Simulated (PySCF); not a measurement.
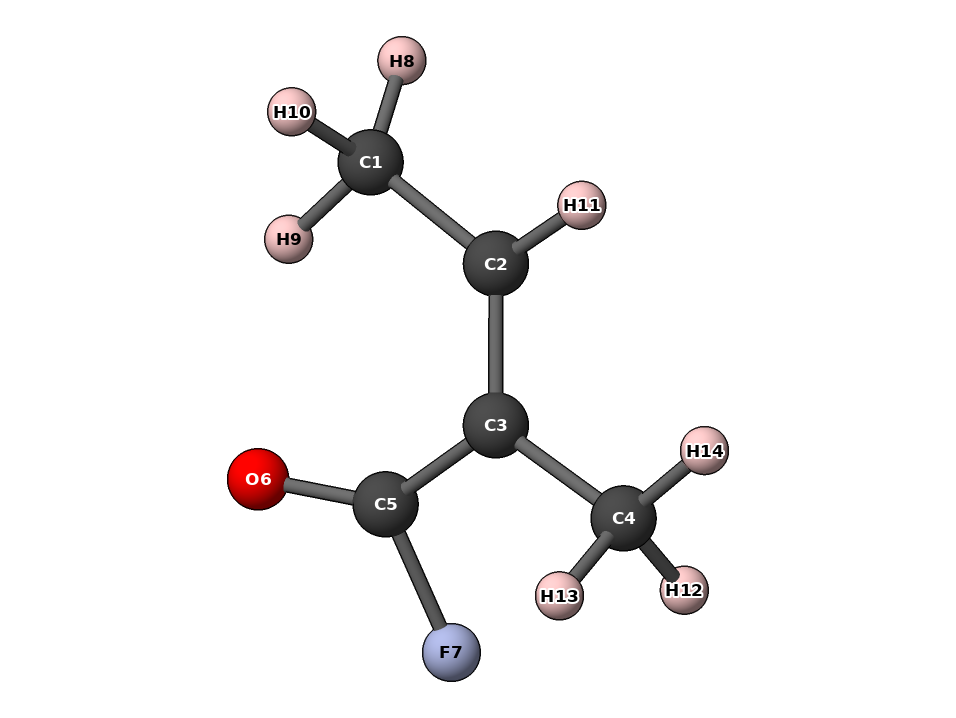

The questions are on isotropic NMR shieldings of the H atoms. Geometry: a frame of a GFN2-xTB molecular-dynamics simulation, not a minimum. Method: GIAO PBE0/pcSseg-1 NMR shielding, non-relativistic, gas phase (PySCF 2.14.0).

List the isotropic NMR shieldings of the H atoms.

```csv
atom,σ (ppm)
H8,30.23
H9,27.02
H10,30.58
H11,24.72
H12,29.03
H13,28.66
H14,29.99
```

Run time: the PBE0/pcSseg-1 NMR shielding run behind this (14 atoms in its input) took 43 s (wall time) on one thread (processor not recorded).
